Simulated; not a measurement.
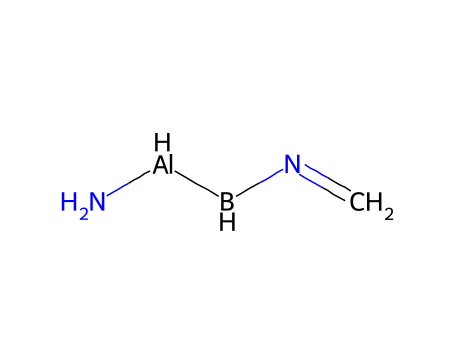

The picture comes from a calculation with the program.

A structural formula.

Write the SMILES.

Answer. C=N[BH][AlH][NH2]

What is the molecular formula?

Answer. CH6AlBN2.

Time and hardware: the run behind this (11 atoms in its input) took 20 s of wall time on 4 threads (processor not recorded). The program was a development build.
